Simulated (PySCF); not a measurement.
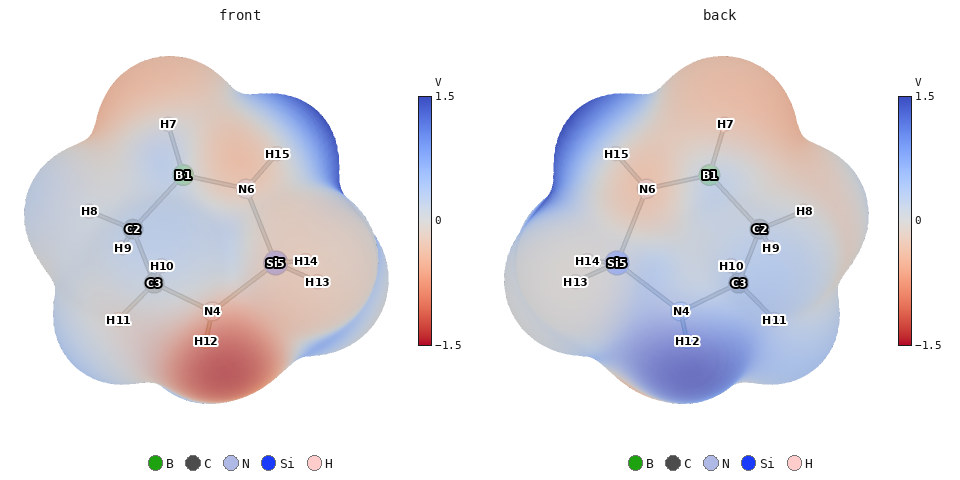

Figure. C₂H₉BN₂Si (SMILES B1CCN[SiH2]N1). The molecular electrostatic potential painted on the density surface at 0.001 e/bohr³, seen from the front and from behind; the colour scale runs from red (negative) to blue (positive).

Geometry: GFN2-xTB.

These are results of PBE0/pcSseg-1, SCF density, gas phase, non-relativistic in PySCF 2.14.0, not measurements.

```xyz
15

B    -1.0499    1.1401    0.2307
C    -1.3960   -0.3416   -0.2404
C    -0.3106   -1.3712    0.0959
N     0.9969   -1.0291   -0.4386
Si    1.6566    0.4735    0.0717
N     0.2844    1.5079    0.4050
H    -1.9028    1.9280    0.4205
H    -2.3401   -0.6814    0.1915
H    -1.5470   -0.3383   -1.3255
H    -0.2074   -1.4316    1.1830
H    -0.5883   -2.3655   -0.2707
H     1.0746   -1.2704   -1.4146
H     2.4663    1.0676   -0.9924
H     2.3786    0.2771    1.3346
H     0.4803    2.4430    0.7275
```

Where is the surface potential most negative and most positive?

The most negative region (about −1.2 V, or −28 kcal/mol for a unit charge) lies over N4, the most positive (about +1.4 V, or +32 kcal/mol for a unit charge) over Si5 and H15. N4 is a likely acceptor of a hydrogen bond.

How polar is the molecule by this calculation?

Its dipole moment is 0.81 D.

Run time: the PBE0/pcSseg-1 NMR shielding run behind this (15 atoms in its input) took 41 s on one thread of Arm Neoverse N1, with a peak memory of 0.72 GiB. The host was shared with other jobs, which can slow a run.
